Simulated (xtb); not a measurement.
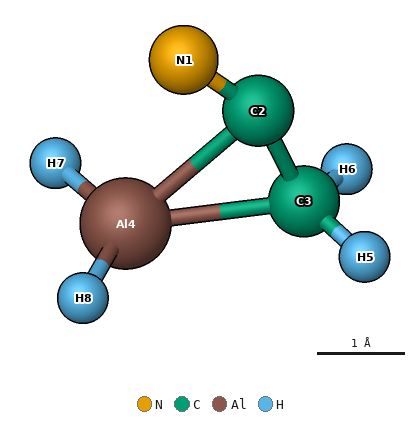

*The structure as given in the input (ball-and-stick view, seen at a tilt; atoms are numbered from 1 in the order of the input). Sticks mark near contacts.*

Bond lengths as drawn: Al–C 2.08 to 2.13 Å, Al–H 1.52 Å, C–C 1.42 Å, C–H 1.09 Å and C–N 1.17 Å.

# Run report: C₂H₄AlN, frequency calculation

System: C₂H₄AlN.
Method: GFN1-xTB (xtb 6.7.1 later snapshot).

The geometry was optimised with GFN1-xTB.

Log
```
* xtb version 6.7.1
   ID    Z sym.   atoms
    1    7 n      1
    2    6 c      2, 3
    3   13 al     4
    4    1 h      5-8

           -------------------------------------------------
          |                Calculation Setup                |
           -------------------------------------------------

          program call               : xtb coord --hess --input xtb.inp --gfn 1 -P 1
          coordinate file            : coord
          omp threads                :                     1

           -------------------------------------------------
          |                 G F N 1 - x T B                 |
           -------------------------------------------------

      * Hamiltonian:
        H0-scaling (s, p, d)           1.850000    2.250000    2.000000
        zeta-weighting                 0.000000
      * Dispersion:
        s8                             2.400000
        a1                             0.630000
        a2                             5.000000
        s9                             0.000000
      * Repulsion:
        kExp                           1.500000
        rExp                           1.000000
      * Coulomb:
        alpha                          2.000000
        third order                    atomic
        anisotropic                    false
      * Halogen bond correction:
        rad-scale                      1.300000
        damping                        0.440000

          ...................................................
          :                      SETUP                      :
          :.................................................:
          :  # basis functions                  30          :
          :  # atomic orbitals                  29          :
          :  # shells                           17          :
          :  # electrons                        20          :
          :  # halogen bonds                     0          :
          :  max. iterations                   250          :
          :  Hamiltonian                  GFN1-xTB          :
          :  restarted?                      false          :
          :  GBSA solvation                  false          :
          :  PC potential                    false          :
          :  electronic temp.          300.0000000     K    :
          :  accuracy                    1.0000000          :
          :  -> integral cutoff          0.2500000E+02      :
          :  -> integral neglect         0.1000000E-07      :
          :  -> SCF convergence          0.1000000E-05 Eh   :
          :  -> wf. convergence          0.2000000E-04 e    :
          :  Broyden damping             0.4000000          :
          :  net charge                          0          :
          :  unpaired electrons                  0          :
          ...................................................

 iter      E             dE          RMSdq      gap      omega  full diag
   1    -10.9269872 -0.109270E+02  0.776E+00    4.91       0.0  T
   2    -10.9590768 -0.320896E-01  0.457E+00    4.96       1.0  T
   3    -10.9506695  0.840728E-02  0.151E+00    4.98       1.0  T
   4    -10.9620949 -0.114254E-01  0.334E-01    4.98       1.0  T
   5    -10.9624193 -0.324433E-03  0.566E-02    4.98       1.0  T
   6    -10.9624328 -0.134786E-04  0.415E-03    4.98       8.5  T
   7    -10.9624328 -0.252660E-07  0.102E-03    4.98      34.7  T
   8    -10.9624328 -0.142632E-08  0.141E-04    4.98     250.7  T
   9    -10.9624328 -0.122498E-10  0.417E-05    4.98     847.7  T

   *** convergence criteria satisfied after 9 iterations ***

         #    Occupation            Energy/Eh            Energy/eV
      -------------------------------------------------------------
         1        2.0000           -0.7517648             -20.4566
       ...           ...                  ...                  ...
         4        2.0000           -0.5488798             -14.9358
         5        2.0000           -0.5476744             -14.9030
         6        2.0000           -0.5028188             -13.6824
         7        2.0000           -0.4805457             -13.0763
         8        2.0000           -0.4798814             -13.0582
         9        2.0000           -0.4585481             -12.4777
        10        2.0000           -0.4228448             -11.5062 (HOMO)
        11                         -0.2398812              -6.5275 (LUMO)
        12                         -0.2312225              -6.2919
        13                         -0.1866255              -5.0783
        14                         -0.1217656              -3.3134
        15                         -0.1112238              -3.0266
       ...                                ...                  ...
        29                          1.1886108              32.3437
      -------------------------------------------------------------
                  HL-Gap            0.1829636 Eh            4.9787 eV
             Fermi-level           -0.3313630 Eh           -9.0168 eV

 SCC (total)                   0 d,  0 h,  0 min,  0.004 sec
 SCC setup                      ...        0 min,  0.000 sec (  1.266%)
 Dispersion                     ...        0 min,  0.000 sec (  0.596%)
 classical contributions        ...        0 min,  0.000 sec (  0.105%)
 integral evaluation            ...        0 min,  0.001 sec ( 24.360%)
 iterations                     ...        0 min,  0.001 sec ( 31.916%)
 molecular gradient             ...        0 min,  0.002 sec ( 39.396%)
 printout                       ...        0 min,  0.000 sec (  2.171%)

         :::::::::::::::::::::::::::::::::::::::::::::::::::::
         ::                     SUMMARY                     ::
         :::::::::::::::::::::::::::::::::::::::::::::::::::::
         :: total energy             -10.805837972676 Eh    ::
         :: gradient norm              0.000061663277 Eh/a0 ::
         :: HOMO-LUMO gap              4.978694033659 eV    ::
         ::.................................................::
         :: SCC energy               -10.962432848011 Eh    ::
         :: -> electrostatic           0.018962960481 Eh    ::
         :: repulsion energy           0.158820099747 Eh    ::
         :: dispersion energy         -0.002225224411 Eh    ::
         :: halogen bond corr.         0.000000000000 Eh    ::
         :: add. restraining           0.000000000000 Eh    ::
         :: total charge              -0.000000000000 e     ::
         :::::::::::::::::::::::::::::::::::::::::::::::::::::

           -------------------------------------------------
          |                Numerical Hessian                |
           -------------------------------------------------
step length          :   0.00500
SCC accuracy         :   0.30000
Hessian scale factor :   1.00000
frozen atoms in %    :   0.00000    0
RMS gradient         :   0.00006
estimated CPU  time      0.00 min

writing file <hessian>, containing the non-mass-weighted Hessian matrix in atomic units (Eₕ/Bohr²).

 projected vibrational frequencies (cm⁻¹)
eigval :       -0.00    -0.00    -0.00     0.00     0.00     0.00
eigval :      158.56   321.60   346.14   444.36   444.46   509.45
eigval :      566.58   566.94   708.40   932.71  1021.23  1034.68
eigval :     1388.85  1802.84  1814.77  2180.58  2971.74  2993.37
           -------------------------------------------------
          |                Property Printout                |
           -------------------------------------------------

    * Orbital Energies and Occupations

         #    Occupation            Energy/Eh            Energy/eV
      -------------------------------------------------------------
         1        2.0000           -0.7517648             -20.4566
         2        2.0000           -0.6485338             -17.6475
         3        2.0000           -0.5669984             -15.4288
         4        2.0000           -0.5488797             -14.9358
         5        2.0000           -0.5476746             -14.9030
         6        2.0000           -0.5028189             -13.6824
         7        2.0000           -0.4805457             -13.0763
         8        2.0000           -0.4798813             -13.0582
         9        2.0000           -0.4585482             -12.4777
        10        2.0000           -0.4228447             -11.5062 (HOMO)
        11                         -0.2398813              -6.5275 (LUMO)
        12                         -0.2312226              -6.2919
        13                         -0.1866256              -5.0783
        14                         -0.1217653              -3.3134
        15                         -0.1112237              -3.0266
        16                         -0.0845662              -2.3012
        17                         -0.0623678              -1.6971
        18                         -0.0522270              -1.4212
        19                         -0.0498618              -1.3568
        20                         -0.0455060              -1.2383
        21                          0.0640985               1.7442
       ...                                ...                  ...
        29                          1.1886106              32.3437
      -------------------------------------------------------------
                  HL-Gap            0.1829633 Eh            4.9787 eV
             Fermi-level           -0.3313630 Eh           -9.0168 eV

  Mulliken/CM5 charges         n(s)   n(p)   n(d)
     1     -0.32787 -0.46293   1.622  3.705  0.000
     2      0.24150  0.36659   1.096  2.662  0.000
     3     -0.21114 -0.28007   1.046  3.165  0.000
     4      0.38178  0.17176   1.227  1.158  0.233
     5      0.06079  0.11637   0.939  0.000  0.000
     6      0.06080  0.11638   0.939  0.000  0.000
     7     -0.10295 -0.01409   1.103  0.000  0.000
     8     -0.10290 -0.01402   1.103  0.000  0.000

Wiberg/Mayer (AO) data.
largest (>0.10) Wiberg bond orders for each atom

 ---------------------------------------------------------------------------
     #   Z sym  total        # sym  WBO       # sym  WBO       # sym  WBO
 ---------------------------------------------------------------------------
     1   7      3.110 --     2      2.528     4      0.378     3      0.144
     2   6      3.917 --     1      2.528     3      1.146     4      0.211
     3   6      3.874 --     2      1.146     6      0.928     5      0.928
                             4      0.662     1      0.144
     4  13      3.055 --     8      0.876     7      0.876     3      0.662
                             1      0.378     2      0.211
     5   1      0.999 --     3      0.928
     6   1      0.999 --     3      0.928
     7   1      0.989 --     4      0.876
     8   1      0.989 --     4      0.876
 ---------------------------------------------------------------------------

Topologies differ in total number of bonds
Writing topology from bond orders to xtbtopo.mol

 dipole moment from electron density (au)
     X       Y       Z
   1.2026   0.0922  -0.5680  total (Debye):    3.389

           -------------------------------------------------
          |               Frequency Printout                |
           -------------------------------------------------
 projected vibrational frequencies (cm⁻¹)
eigval :       -0.00    -0.00    -0.00     0.00     0.00     0.00
eigval :      158.56   321.60   346.14   444.36   444.46   509.45
eigval :      566.58   566.94   708.40   932.71  1021.23  1034.68
eigval :     1388.85  1802.84  1814.77  2180.58  2971.74  2993.37
 reduced masses (amu)
    1:      3.80    2:      6.51    3:      6.09    4:      8.91    5:      5.13    6:      6.71
    7:     12.67    8:      1.06    9:      2.86   10:      4.53   11:      1.17   12:      1.73
   13:      1.28   14:      2.22   15:      1.06   16:      1.26   17:      1.29   18:      4.97
   19:      1.17   20:      1.02   21:      1.06   22:     12.00   23:      1.05   24:      1.10
 IR intensities (km·mol⁻¹)
    1:      4.67    2:      2.76    3:      1.39    4:      0.04    5:      3.23    6:      1.27
Molecule has the following symmetry elements: (sigma)
It seems to be the Cs point group
    7:     30.64    8:      0.04    9:      9.03   10:    141.55   11:     20.28   12:    169.41
   13:    237.16   14:     84.62   15:    396.30   16:    150.52   17:      1.57   18:     48.60
   19:     32.22   20:    144.25   21:    778.50   22:    440.91   23:     11.32   24:     11.38
 Raman intensities (Ä⁴*amu⁻¹)
    1:      0.00    2:      0.00    3:      0.00    4:      0.00    5:      0.00    6:      0.00
    7:      0.00    8:      0.00    9:      0.00   10:      0.00   11:      0.00   12:      0.00
   13:      0.00   14:      0.00   15:      0.00   16:      0.00   17:      0.00   18:      0.00
   19:      0.00   20:      0.00   21:      0.00   22:      0.00   23:      0.00   24:      0.00
 output can be read by thermo (or use thermo option).
 writing <g98.out> molden fake output.
 recommended (thermochemical) frequency scaling factor: 1.0
           -------------------------------------------------
          |             Thermodynamic Functions             |
           -------------------------------------------------

cs  symmetry found (for desy threshold:  0.10E-01) used in thermo

          ...................................................
          :                      SETUP                      :
          :.................................................:
          :  # frequencies                          18      :
          :  # imaginary freq.                       0      :
          :  linear?                             false      :
          :  only rotor calc.                    false      :
          :  symmetry                               cs      :
          :  rotational number                       1      :
          :  scaling factor                  1.0000000      :
          :  rotor cutoff                   50.0000000 cm⁻¹ :
          :  imag. cutoff                  -20.0000000 cm⁻¹ :
          :.................................................:

    mode    ω/cm⁻¹     T·S(HO)/kcal·mol⁻¹    T·S(FR)/kcal·mol⁻¹   T·S(vib)
   ------------------------------------------------------------------------
       1    158.56    -0.76532 ( 99.02%)    -0.71426 (  0.98%)    -0.76482
   ------------------------------------------------------------------------

   temp. (K)  partition function   enthalpy   heat capacity  entropy
                                   cal/mol     cal/K/mol   cal/K/mol   J/K/mol
 298.15  VIB   4.98                 1716.061     13.411      8.945
         ROT  0.506E+05              888.727      2.981     24.506
         INT  0.252E+06             2604.788     16.392     33.451
         TR   0.176E+26             1481.212      4.968     38.614
         TOT                        4086.0004    21.3601    72.0651   301.5203

       T/K    H(0)-H(T)+PV         H(T)/Eh          T*S/Eh         G(T)/Eh
   ------------------------------------------------------------------------
    298.15    0.651146E-02    0.525470E-01    0.342404E-01    0.183066E-01
   ------------------------------------------------------------------------

         :::::::::::::::::::::::::::::::::::::::::::::::::::::
         ::                  THERMODYNAMIC                  ::
         :::::::::::::::::::::::::::::::::::::::::::::::::::::
         :: total free energy         -10.787531399396 Eh   ::
         ::.................................................::
         :: total energy              -10.805837972683 Eh   ::
         :: zero point energy           0.046035559396 Eh   ::
         :: G(RRHO) w/o ZPVE           -0.027728986109 Eh   ::
         :: G(RRHO) contrib.            0.018306573287 Eh   ::
         :::::::::::::::::::::::::::::::::::::::::::::::::::::

           -------------------------------------------------
          | TOTAL ENERGY              -10.805837972683 Eh   |
          | TOTAL ENTHALPY            -10.753290957222 Eh   |
          | TOTAL FREE ENERGY         -10.787531399396 Eh   |
          | GRADIENT NORM               0.000061703936 Eh/α |
          | HOMO-LUMO GAP               4.978685949998 eV   |
           -------------------------------------------------

------------------------------------------------------------------------
------------------------------------------------------------------------
 total:
 *  cpu-time:     0 d,  0 h,  0 min,  0.171 sec
 * ratio c/w:     1.000 speedup
 SCF:
 *  cpu-time:     0 d,  0 h,  0 min,  0.004 sec
 * ratio c/w:     1.000 speedup
 analytical hessian:
 *  cpu-time:     0 d,  0 h,  0 min,  0.162 sec
 * ratio c/w:     1.000 speedup
```

File vibspectrum
```
$vibrational spectrum
#  mode     symmetry     wave number   IR intensity    selection rules
#                         cm**(-1)      (km*mol⁻¹)        IR
     1                      -0.00         0.00000          -
     2                      -0.00         0.00000          -
     3                      -0.00         0.00000          -
     4                       0.00         0.00000          -
     5                       0.00         0.00000          -
     6                       0.00         0.00000          -
     7        a            158.56        30.63940         YES
     8        a            321.60         0.04371         YES
     9        a            346.14         9.03431         YES
    10        a            444.36       141.54901         YES
    11        a            444.46        20.28287         YES
    12        a            509.45       169.41018         YES
    13        a            566.58       237.15613         YES
    14        a            566.94        84.61709         YES
    15        a            708.40       396.29507         YES
    16        a            932.71       150.51534         YES
    17        a           1021.23         1.57201         YES
    18        a           1034.68        48.60484         YES
    19        a           1388.85        32.22216         YES
    20        a           1802.84       144.24805         YES
    21        a           1814.77       778.49642         YES
    22        a           2180.58       440.90885         YES
    23        a           2971.74        11.32144         YES
    24        a           2993.37        11.37512         YES
$end
```

Standard error
```
normal termination of xtb
```

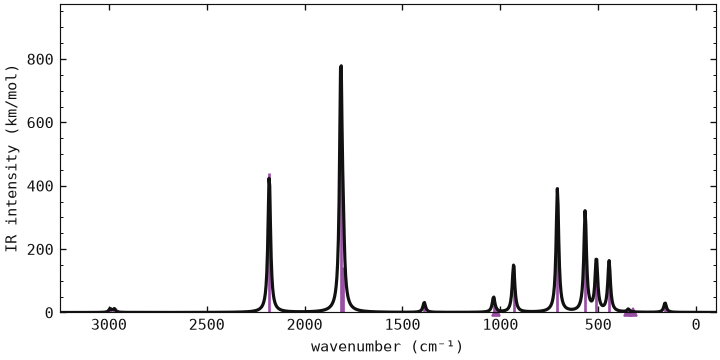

*Harmonic infrared spectrum, unscaled: sticks (degenerate modes added up, dark ones marked on the axis) with a Lorentzian envelope of 16 cm⁻¹ full width, scaled to the tallest stick.*

18 modes from 159 to 2993 cm⁻¹, none imaginary. The strongest line is at 1815 cm⁻¹ (778 km/mol).

This output came from the following input.

The input (coord)
```
$coord
     -2.364822169618      1.038007662996      2.310171290094  n
     -0.318815694486      1.417200107163      1.559458689825  c
      1.792820968955      0.964232755090     -0.040515728112  c
     -1.023041032089     -1.598009102767     -1.000307626809  al
      3.482387302460      0.405988760615      1.010493250621  h
      2.256276301019      2.592005044320     -1.226432254882  h
     -2.856321037372     -0.726505208612     -3.028153833884  h
     -0.968484638871     -4.092920018804      0.415267315887  h
$end
```

File xtb.inp
```
$symmetry
   desy=0.01
$end
```

Launch command:
```bash
xtb coord --hess --input xtb.inp --gfn 1 -P 1 | tee run.log
```

Key numbers

```csv
quantity,value
outcome,converged
electrons treated,20
total energy,−10.805838 hartree
dispersion energy,−0.002225 hartree
basis functions,30
HOMO,−11.51 eV
LUMO,−6.53 eV
zero-point energy,0.046036 hartree
dipole moment,3.39 D
"wavenumbers, lowest and highest",159 and 2993 cm⁻¹
hardware,"1 thread of Arm Neoverse V2, 24 GiB of memory available, shared host"
peak memory,0.075 GiB
```

Notes

Settings chosen away from the usual ones: method = gfn1-xtb; task = frequencies; x = {"symmetry_threshold": 0.01}; geo = {"prev": "A"}.
